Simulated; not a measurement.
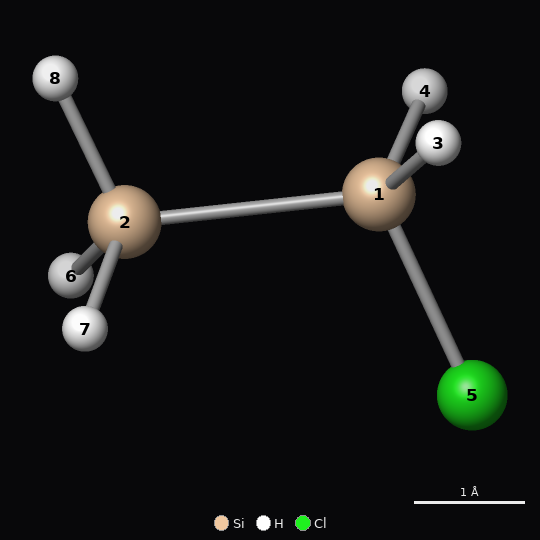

Atoms carry their numbers in the input. The computed structure is the end point of a PBE0-D4/def2-TZVP optimisation.

> What is the geometry at Si1?

Si1 has 4 neighbours (Si2 at 2.34, H3 at 1.48, H4 at 1.48, Cl5 at 2.06 Å); the arrangement is tetrahedral.

> What is the geometry at Si2?

Si2 has 4 neighbours (Si1 at 2.34, H6 at 1.49, H7 at 1.49, H8 at 1.49 Å); the arrangement is tetrahedral.

The PBE0-D4/def2-TZVP relaxation behind this (8 atoms in its input) took 13 s of wall time on 4 threads of Intel Xeon at 2.7 GHz. The host was shared, so the time is rough. The program was a development build.
